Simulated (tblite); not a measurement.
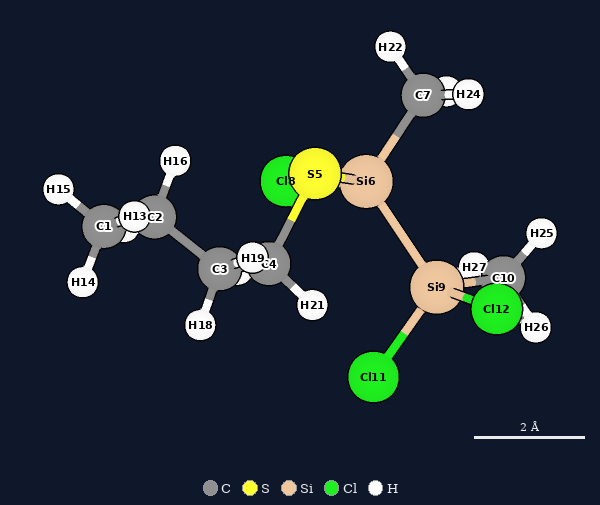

**Figure 1.** The structure as given in the input (ball-and-stick view, seen at a tilt; atoms are numbered from 1 in the order of the input).

# Geometry relaxation, with input and output: C₆H₁₅Cl₃SSi₂ (part 1 of 2)

C₆H₁₅Cl₃SSi₂, computed with GFN2-xTB geometry optimisation, gas phase (tblite 0.8.0).

Input:
```
{"job": {"kind": "relax", "xc": "GFN2-xTB", "basis": "xTB"}, "charge": 0, "multiplicity": 1}
C      4.826100     0.025400     0.603000
C      3.399500    -0.089100     0.039100
C      2.409400     0.673200     0.905400
C      0.990800     0.642200     0.325200
S      0.303900    -1.072400     0.407900
Si    -1.534500    -0.772200    -0.700700
C     -2.450600    -2.426000    -0.600400
Cl    -1.058800    -0.386000    -2.646100
Si    -2.824200     0.992000     0.119300
C     -4.631100     0.874100    -0.496000
Cl    -2.098400     2.800600    -0.472400
Cl    -2.865900     1.003400     2.153600
H      4.857600    -0.358300     1.629100
H      5.135400     1.069500     0.618100
H      5.516000    -0.523400    -0.007100
H      3.106800    -1.142500     0.029700
H      3.381500     0.293700    -0.970400
H      2.706100     1.718800     0.967000
H      2.387400     0.267900     1.919000
H      0.988900     0.956300    -0.701800
H      0.320400     1.274600     0.922100
H     -1.821000    -3.245000    -0.928500
H     -3.333700    -2.410400    -1.207600
H     -2.765900    -2.652200     0.420300
H     -5.103700    -0.033300    -0.155100
H     -5.233100     1.708700    -0.134500
H     -4.668700     0.889400    -1.585000
```

The first line tells a small driver script what to run in tblite; the rest is the geometry in Å.

Run on 2 CPU threads, shared host.

Launched with:
```bash
OMP_NUM_THREADS=2 python <driver script> task.json out
```

The program's output:
```
step      E/eV     max force
  0   -1115.68004    0.842
  1   -1115.70725    0.120
  2   -1115.70892    0.075
  3   -1115.71032    0.038
  4   -1115.71054    0.036
  5   -1115.71083    0.025
  6   -1115.71091    0.023
  7   -1115.71097    0.016
  8   -1115.71101    0.016
  9   -1115.71104    0.011
 10   -1115.71107    0.012
 11   -1115.71109    0.011
 12   -1115.71111    0.012
 13   -1115.71114    0.011
 14   -1115.71118    0.011
 15   -1115.71121    0.013
 16   -1115.71124    0.014
 17   -1115.71127    0.015
 18   -1115.71130    0.012
 19   -1115.71133    0.012
 20   -1115.71136    0.013
 21   -1115.71138    0.010
 22   -1115.71140    0.010
 23   -1115.71143    0.012
 24   -1115.71146    0.012
 25   -1115.71149    0.014
 26   -1115.71153    0.013
 27   -1115.71156    0.014
 28   -1115.71158    0.012
 29   -1115.71161    0.011
 30   -1115.71164    0.013
 31   -1115.71166    0.012
 32   -1115.71169    0.012
 33   -1115.71172    0.012
 34   -1115.71174    0.010
 35   -1115.71177    0.012
 36   -1115.71181    0.013
 37   -1115.71185    0.013
 38   -1115.71189    0.016
 39   -1115.71193    0.013
 40   -1115.71196    0.013
 41   -1115.71199    0.014
 42   -1115.71201    0.011
 43   -1115.71204    0.012
 44   -1115.71207    0.011
 45   -1115.71210    0.015
 46   -1115.71213    0.016
 47   -1115.71216    0.013
 48   -1115.71219    0.014
 49   -1115.71222    0.011
 50   -1115.71225    0.011
 51   -1115.71228    0.013
 52   -1115.71231    0.013
 53   -1115.71234    0.013
 54   -1115.71237    0.012
 55   -1115.71239    0.009
```

Trajectory as extended XYZ (Å, eV, eV/Å), 18 of the 56 frames kept, from step=0 to step=55:
```
27
Properties=species:S:1:pos:R:3:forces:R:3 step=0 energy=-1115.68004
C     4.8261    0.0254    0.6030   -0.6310   0.2440   0.3070
C     3.3995   -0.0891    0.0391    0.4290  -0.3160   0.6440
C     2.4094    0.6732    0.9054   -0.4940   0.1080  -0.1630
C     0.9908    0.6422    0.3252    0.0860  -0.2240   0.8070
S     0.3039   -1.0724    0.4079   -0.0430   0.1710  -0.0980
Si   -1.5345   -0.7722   -0.7007    0.1800   0.0400   0.0860
C    -2.4506   -2.4260   -0.6004    0.1470  -0.1070   0.4910
Cl   -1.0588   -0.3860   -2.6461   -0.0020  -0.0070  -0.0230
Si   -2.8242    0.9920    0.1193   -0.1870   0.0450   0.0010
C    -4.6311    0.8741   -0.4960    0.1570   0.2740  -0.1050
Cl   -2.0984    2.8006   -0.4724    0.0080   0.0090   0.0050
Cl   -2.8659    1.0034    2.1536    0.0130  -0.0020  -0.0160
H     4.8576   -0.3583    1.6291    0.0280   0.0650  -0.2830
H     5.1354    1.0695    0.6181    0.0050  -0.0230   0.0310
H     5.5160   -0.5234   -0.0071    0.2990  -0.2880  -0.2160
H     3.1068   -1.1425    0.0297    0.0190   0.0570  -0.1180
H     3.3815    0.2937   -0.9704   -0.0410   0.1010  -0.3250
H     2.7061    1.7188    0.9670    0.0770   0.1560   0.0320
H     2.3874    0.2679    1.9190    0.0400  -0.0480  -0.0660
H     0.9889    0.9563   -0.7018   -0.0230   0.1240  -0.4310
H     0.3204    1.2746    0.9221    0.1570  -0.1100  -0.1720
H    -1.8210   -3.2450   -0.9285    0.0310  -0.0430  -0.0530
H    -3.3337   -2.4104   -1.2076   -0.3410  -0.0180  -0.3190
H    -2.7659   -2.6522    0.4203    0.1130   0.0790  -0.1420
H    -5.1037   -0.0333   -0.1551   -0.0970  -0.2140   0.0460
H    -5.2331    1.7087   -0.1345    0.0910  -0.0590  -0.0380
H    -4.6687    0.8894   -1.5850   -0.0210  -0.0150   0.1210
27
Properties=species:S:1:pos:R:3:forces:R:3 step=3 energy=-1115.71032
C     4.8175    0.0290    0.6057   -0.0180   0.0120  -0.0040
C     3.4040   -0.0926    0.0509   -0.0150  -0.0080   0.0030
C     2.3994    0.6775    0.9046    0.0330   0.0100  -0.0150
C     0.9915    0.6361    0.3358    0.0030   0.0210   0.0090
S     0.3029   -1.0669    0.4051    0.0200  -0.0230   0.0130
Si   -1.5283   -0.7702   -0.6967   -0.0380  -0.0020   0.0050
C    -2.4507   -2.4284   -0.5939    0.0000   0.0060  -0.0020
Cl   -1.0591   -0.3866   -2.6469   -0.0060  -0.0100   0.0050
Si   -2.8310    0.9944    0.1195    0.0110   0.0080   0.0020
C    -4.6284    0.8771   -0.4967   -0.0200  -0.0080  -0.0050
Cl   -2.0979    2.8013   -0.4720    0.0010   0.0090   0.0070
Cl   -2.8653    1.0034    2.1529    0.0030   0.0020   0.0020
H     4.8593   -0.3569    1.6216    0.0200  -0.0070  -0.0060
H     5.1345    1.0697    0.6204   -0.0090   0.0110   0.0140
H     5.5195   -0.5295   -0.0079   -0.0050  -0.0300   0.0060
H     3.1081   -1.1430    0.0245    0.0110   0.0060  -0.0270
H     3.3805    0.2927   -0.9720   -0.0130  -0.0150   0.0220
H     2.7080    1.7242    0.9680   -0.0110   0.0240   0.0080
H     2.3891    0.2664    1.9156    0.0030  -0.0080   0.0070
H     0.9875    0.9569   -0.7055   -0.0110  -0.0090  -0.0100
H     0.3247    1.2725    0.9179    0.0000   0.0060  -0.0080
H    -1.8200   -3.2466   -0.9301   -0.0180   0.0110   0.0010
H    -3.3399   -2.4115   -1.2162    0.0140  -0.0150  -0.0210
H    -2.7620   -2.6501    0.4219    0.0330   0.0190   0.0020
H    -5.1045   -0.0371   -0.1556    0.0000  -0.0190  -0.0080
H    -5.2293    1.7084   -0.1358    0.0210   0.0150  -0.0010
H    -4.6699    0.8890   -1.5819   -0.0090  -0.0030   0.0020
27
Properties=species:S:1:pos:R:3:forces:R:3 step=6 energy=-1115.71091
C     4.8167    0.0294    0.6052    0.0090  -0.0080   0.0090
C     3.4032   -0.0928    0.0517    0.0110   0.0020  -0.0050
C     2.4005    0.6790    0.9046   -0.0060  -0.0020   0.0050
C     0.9921    0.6368    0.3361    0.0010   0.0000  -0.0010
S     0.3042   -1.0679    0.4057   -0.0030   0.0020   0.0010
Si   -1.5301   -0.7699   -0.6956    0.0050   0.0020   0.0020
C    -2.4513   -2.4280   -0.5943    0.0050   0.0050  -0.0050
Cl   -1.0598   -0.3878   -2.6463   -0.0070  -0.0080   0.0090
Si   -2.8312    0.9954    0.1197    0.0030   0.0010  -0.0010
C    -4.6293    0.8762   -0.4967    0.0070  -0.0020  -0.0010
Cl   -2.0978    2.8023   -0.4712   -0.0020   0.0070   0.0070
Cl   -2.8649    1.0036    2.1530    0.0010   0.0030   0.0020
H     4.8613   -0.3575    1.6204    0.0050  -0.0050   0.0100
H     5.1333    1.0706    0.6218   -0.0050  -0.0060  -0.0020
H     5.5183   -0.5322   -0.0068   -0.0090  -0.0010  -0.0040
H     3.1091   -1.1431    0.0215   -0.0040  -0.0020   0.0010
H     3.3792    0.2912   -0.9703   -0.0080   0.0110  -0.0190
H     2.7073    1.7268    0.9689   -0.0050  -0.0040   0.0030
H     2.3897    0.2660    1.9152    0.0020   0.0080   0.0030
H     0.9863    0.9558   -0.7059   -0.0020  -0.0070  -0.0070
H     0.3249    1.2731    0.9171   -0.0050   0.0070   0.0010
H    -1.8212   -3.2460   -0.9304    0.0030   0.0010  -0.0010
H    -3.3390   -2.4131   -1.2188    0.0030  -0.0080   0.0020
H    -2.7586   -2.6481    0.4229    0.0080   0.0100  -0.0050
H    -5.1046   -0.0389   -0.1566   -0.0040  -0.0020  -0.0020
H    -5.2271    1.7098   -0.1360    0.0040   0.0000   0.0030
H    -4.6709    0.8886   -1.5817   -0.0070  -0.0030  -0.0060
27
Properties=species:S:1:pos:R:3:forces:R:3 step=10 energy=-1115.71107
C     4.8169    0.0284    0.6061   -0.0080  -0.0010  -0.0050
C     3.4035   -0.0924    0.0511   -0.0090   0.0010   0.0030
C     2.4002    0.6790    0.9047   -0.0010   0.0010  -0.0020
C     0.9919    0.6370    0.3360   -0.0010  -0.0010   0.0010
S     0.3041   -1.0677    0.4063    0.0000   0.0000   0.0070
Si   -1.5296   -0.7694   -0.6948   -0.0020   0.0000  -0.0010
C    -2.4504   -2.4273   -0.5952    0.0040  -0.0020   0.0000
Cl   -1.0611   -0.3896   -2.6451    0.0000  -0.0020  -0.0070
Si   -2.8308    0.9959    0.1197    0.0010   0.0000   0.0000
C    -4.6289    0.8756   -0.4971    0.0000   0.0000  -0.0020
Cl   -2.0982    2.8038   -0.4696   -0.0030   0.0030   0.0060
Cl   -2.8645    1.0042    2.1533    0.0000   0.0020  -0.0010
H     4.8626   -0.3586    1.6216   -0.0040  -0.0020  -0.0060
H     5.1325    1.0698    0.6221    0.0050  -0.0050   0.0020
H     5.5170   -0.5333   -0.0073    0.0010  -0.0010  -0.0010
H     3.1088   -1.1429    0.0207   -0.0030   0.0050  -0.0010
H     3.3780    0.2923   -0.9716    0.0050   0.0010   0.0110
H     2.7064    1.7269    0.9697    0.0000   0.0000  -0.0020
H     2.3902    0.2670    1.9157   -0.0010   0.0000  -0.0020
H     0.9857    0.9543   -0.7067    0.0020  -0.0020   0.0010
H     0.3245    1.2742    0.9165    0.0010   0.0000  -0.0050
H    -1.8206   -3.2458   -0.9307    0.0090   0.0010   0.0000
H    -3.3384   -2.4149   -1.2194    0.0020   0.0010   0.0030
H    -2.7565   -2.6458    0.4225    0.0000   0.0010   0.0000
H    -5.1051   -0.0393   -0.1572    0.0010   0.0030   0.0010
H    -5.2255    1.7099   -0.1357    0.0010  -0.0030   0.0010
H    -4.6723    0.8879   -1.5823    0.0010  -0.0010   0.0000
27
Properties=species:S:1:pos:R:3:forces:R:3 step=13 energy=-1115.71114
C     4.8159    0.0274    0.6058    0.0080   0.0010   0.0010
C     3.4024   -0.0920    0.0513    0.0090  -0.0020   0.0020
C     2.3996    0.6792    0.9046    0.0010   0.0040   0.0070
C     0.9914    0.6367    0.3360    0.0050   0.0030   0.0010
S     0.3037   -1.0673    0.4078   -0.0030  -0.0060   0.0060
Si   -1.5291   -0.7689   -0.6946   -0.0050  -0.0020  -0.0090
C    -2.4491   -2.4274   -0.5958    0.0010   0.0010   0.0040
Cl   -1.0620   -0.3910   -2.6458    0.0020   0.0000  -0.0040
Si   -2.8306    0.9962    0.1197    0.0020   0.0010  -0.0020
C    -4.6283    0.8753   -0.4977    0.0000   0.0010   0.0020
Cl   -2.0991    2.8053   -0.4675   -0.0030   0.0020   0.0040
Cl   -2.8643    1.0049    2.1533   -0.0010   0.0000   0.0000
H     4.8623   -0.3598    1.6212   -0.0070  -0.0050  -0.0060
H     5.1329    1.0683    0.6225    0.0020   0.0010   0.0010
H     5.5163   -0.5339   -0.0079   -0.0060  -0.0020   0.0000
H     3.1078   -1.1421    0.0202   -0.0090  -0.0060  -0.0030
H     3.3783    0.2935   -0.9707    0.0000   0.0040  -0.0030
H     2.7059    1.7269    0.9696   -0.0010   0.0070  -0.0040
H     2.3902    0.2677    1.9158   -0.0050  -0.0030   0.0010
H     0.9857    0.9529   -0.7069    0.0010   0.0000  -0.0050
H     0.3244    1.2750    0.9153   -0.0050   0.0040   0.0010
H    -1.8184   -3.2455   -0.9309    0.0020   0.0050   0.0040
H    -3.3378   -2.4157   -1.2191    0.0080   0.0010   0.0000
H    -2.7552   -2.6444    0.4222    0.0030  -0.0070   0.0000
H    -5.1051   -0.0389   -0.1572    0.0020  -0.0070   0.0030
H    -5.2244    1.7093   -0.1355   -0.0040   0.0060  -0.0010
H    -4.6729    0.8874   -1.5827    0.0040   0.0010  -0.0030
27
Properties=species:S:1:pos:R:3:forces:R:3 step=16 energy=-1115.71124
C     4.8154    0.0261    0.6055    0.0020  -0.0020   0.0030
C     3.4017   -0.0916    0.0517   -0.0010   0.0030  -0.0060
C     2.3991    0.6801    0.9052    0.0010  -0.0010  -0.0020
C     0.9911    0.6368    0.3360   -0.0030   0.0000  -0.0010
S     0.3024   -1.0674    0.4106   -0.0070   0.0110  -0.0060
Si   -1.5291   -0.7684   -0.6954    0.0100   0.0040  -0.0010
C    -2.4471   -2.4273   -0.5958    0.0000   0.0020   0.0050
Cl   -1.0627   -0.3929   -2.6474    0.0040   0.0010   0.0000
Si   -2.8300    0.9969    0.1194   -0.0040   0.0000  -0.0010
C    -4.6278    0.8749   -0.4982   -0.0030   0.0010   0.0040
Cl   -2.1008    2.8079   -0.4639    0.0000   0.0030  -0.0010
Cl   -2.8641    1.0058    2.1532   -0.0010  -0.0030  -0.0010
H     4.8609   -0.3624    1.6201    0.0000  -0.0080   0.0080
H     5.1338    1.0664    0.6232   -0.0010   0.0030   0.0010
H     5.5146   -0.5353   -0.0089   -0.0010  -0.0070  -0.0040
H     3.1051   -1.1415    0.0191   -0.0010   0.0040  -0.0010
H     3.3787    0.2956   -0.9696   -0.0050   0.0010  -0.0070
H     2.7051    1.7280    0.9690    0.0000   0.0020   0.0010
H     2.3894    0.2683    1.9162   -0.0030   0.0020   0.0030
H     0.9860    0.9508   -0.7077    0.0020  -0.0030   0.0020
H     0.3236    1.2765    0.9135    0.0000  -0.0010  -0.0020
H    -1.8149   -3.2443   -0.9305    0.0000   0.0000   0.0040
H    -3.3357   -2.4167   -1.2188    0.0030  -0.0020  -0.0060
H    -2.7530   -2.6436    0.4222    0.0030  -0.0110   0.0070
H    -5.1047   -0.0392   -0.1568    0.0060  -0.0010  -0.0010
H    -5.2235    1.7092   -0.1354   -0.0030   0.0010  -0.0050
H    -4.6731    0.8868   -1.5834    0.0040   0.0010   0.0070
27
Properties=species:S:1:pos:R:3:forces:R:3 step=19 energy=-1115.71133
C     4.8152    0.0246    0.6057   -0.0100  -0.0050  -0.0020
C     3.4012   -0.0910    0.0514   -0.0070   0.0050   0.0000
C     2.3987    0.6808    0.9056   -0.0030   0.0000  -0.0040
C     0.9907    0.6370    0.3359    0.0000   0.0030  -0.0010
S     0.3005   -1.0662    0.4124    0.0050   0.0040  -0.0020
Si   -1.5282   -0.7675   -0.6965   -0.0080   0.0030   0.0040
C    -2.4454   -2.4270   -0.5950    0.0020  -0.0020   0.0010
Cl   -1.0626   -0.3943   -2.6489    0.0060   0.0020   0.0010
Si   -2.8299    0.9975    0.1190    0.0010   0.0030   0.0020
C    -4.6277    0.8748   -0.4979    0.0010   0.0020   0.0010
Cl   -2.1024    2.8105   -0.4610    0.0000   0.0000  -0.0030
Cl   -2.8642    1.0060    2.1529   -0.0010  -0.0060  -0.0010
H     4.8595   -0.3659    1.6198    0.0030  -0.0010  -0.0020
H     5.1345    1.0650    0.6241   -0.0020  -0.0110   0.0040
H     5.5129   -0.5375   -0.0102    0.0000  -0.0010   0.0040
H     3.1025   -1.1404    0.0178    0.0050   0.0080  -0.0020
H     3.3782    0.2976   -0.9697   -0.0030  -0.0030   0.0010
H     2.7044    1.7291    0.9687   -0.0010  -0.0060   0.0040
H     2.3882    0.2691    1.9169    0.0030   0.0060  -0.0050
H     0.9865    0.9487   -0.7084    0.0010   0.0020   0.0000
H     0.3228    1.2777    0.9117    0.0020   0.0010  -0.0010
H    -1.8120   -3.2432   -0.9294    0.0010  -0.0010   0.0020
H    -3.3333   -2.4178   -1.2192    0.0020  -0.0020   0.0020
H    -2.7508   -2.6447    0.4230    0.0000  -0.0030  -0.0010
H    -5.1034   -0.0397   -0.1564    0.0010   0.0020   0.0000
H    -5.2234    1.7094   -0.1360   -0.0050  -0.0020  -0.0020
H    -4.6724    0.8864   -1.5830    0.0020  -0.0010   0.0020
27
Properties=species:S:1:pos:R:3:forces:R:3 step=23 energy=-1115.71143
C     4.8134    0.0218    0.6055    0.0050   0.0010   0.0020
C     3.3995   -0.0894    0.0509    0.0030  -0.0050  -0.0010
C     2.3977    0.6820    0.9053    0.0010   0.0040   0.0020
C     0.9902    0.6380    0.3353   -0.0020   0.0020  -0.0030
S     0.2993   -1.0643    0.4140   -0.0010  -0.0030  -0.0030
Si   -1.5288   -0.7660   -0.6969    0.0040  -0.0030   0.0030
C    -2.4429   -2.4271   -0.5940    0.0010  -0.0030  -0.0020
Cl   -1.0609   -0.3952   -2.6499    0.0020   0.0020   0.0100
Si   -2.8296    0.9992    0.1191   -0.0010   0.0040   0.0020
C    -4.6271    0.8751   -0.4975   -0.0010   0.0000  -0.0030
Cl   -2.1041    2.8135   -0.4586    0.0020   0.0000  -0.0040
Cl   -2.8644    1.0048    2.1526    0.0010  -0.0050   0.0040
H     4.8584   -0.3702    1.6190   -0.0070  -0.0050   0.0000
H     5.1350    1.0610    0.6263    0.0020   0.0040   0.0020
H     5.5106   -0.5402   -0.0109   -0.0030  -0.0030  -0.0020
H     3.1003   -1.1381    0.0157   -0.0070  -0.0100  -0.0020
H     3.3770    0.2996   -0.9699    0.0010   0.0040  -0.0010
H     2.7034    1.7298    0.9692    0.0020   0.0100  -0.0010
H     2.3875    0.2712    1.9167    0.0000  -0.0050   0.0020
H     0.9873    0.9472   -0.7096   -0.0010   0.0080  -0.0040
H     0.3222    1.2800    0.9095   -0.0010   0.0060   0.0000
H    -1.8080   -3.2424   -0.9278    0.0060  -0.0020  -0.0010
H    -3.3301   -2.4197   -1.2191   -0.0030  -0.0030   0.0030
H    -2.7482   -2.6463    0.4238   -0.0020   0.0040  -0.0010
H    -5.1018   -0.0399   -0.1558   -0.0010   0.0010   0.0020
H    -5.2245    1.7092   -0.1371   -0.0030  -0.0020   0.0010
H    -4.6712    0.8857   -1.5825    0.0010  -0.0010  -0.0040
27
Properties=species:S:1:pos:R:3:forces:R:3 step=26 energy=-1115.71153
C     4.8119    0.0187    0.6055    0.0000   0.0000   0.0010
C     3.3979   -0.0887    0.0501   -0.0030   0.0000  -0.0020
C     2.3968    0.6839    0.9052    0.0040  -0.0030  -0.0040
C     0.9895    0.6399    0.3341    0.0020   0.0030   0.0010
S     0.2985   -1.0628    0.4150    0.0020   0.0130  -0.0020
Si   -1.5295   -0.7650   -0.6965    0.0090   0.0000   0.0060
C    -2.4400   -2.4280   -0.5932   -0.0020   0.0000  -0.0010
Cl   -1.0583   -0.3956   -2.6488    0.0000   0.0040   0.0070
Si   -2.8294    1.0017    0.1196   -0.0050  -0.0070  -0.0010
C    -4.6267    0.8756   -0.4975   -0.0040  -0.0010  -0.0020
Cl   -2.1055    2.8166   -0.4573    0.0020   0.0000  -0.0020
Cl   -2.8644    1.0020    2.1531    0.0010  -0.0010   0.0030
H     4.8560   -0.3756    1.6179   -0.0090  -0.0070   0.0070
H     5.1358    1.0571    0.6291    0.0020   0.0070  -0.0010
H     5.5078   -0.5436   -0.0117    0.0030  -0.0040  -0.0070
H     3.0970   -1.1372    0.0131   -0.0060   0.0050   0.0010
H     3.3760    0.3023   -0.9701    0.0050  -0.0010   0.0040
H     2.7028    1.7319    0.9698    0.0020  -0.0030  -0.0060
H     2.3870    0.2726    1.9164   -0.0050  -0.0030  -0.0010
H     0.9879    0.9476   -0.7117   -0.0030   0.0040   0.0080
H     0.3217    1.2835    0.9070    0.0010  -0.0030  -0.0060
H    -1.8028   -3.2418   -0.9264    0.0010   0.0000  -0.0010
H    -3.3273   -2.4226   -1.2181   -0.0040  -0.0060  -0.0040
H    -2.7458   -2.6471    0.4243    0.0020   0.0030   0.0030
H    -5.1002   -0.0397   -0.1549    0.0010   0.0010  -0.0030
H    -5.2265    1.7085   -0.1381    0.0040  -0.0010  -0.0020
H    -4.6696    0.8849   -1.5828   -0.0030   0.0000   0.0020
```

Cost: the GFN2-xTB geometry optimisation behind this (27 atoms in its input) took 0.84 s of wall time on 2 threads of AMD EPYC 9R45, with a peak memory of 0.19 GiB. The machine was shared with other jobs.
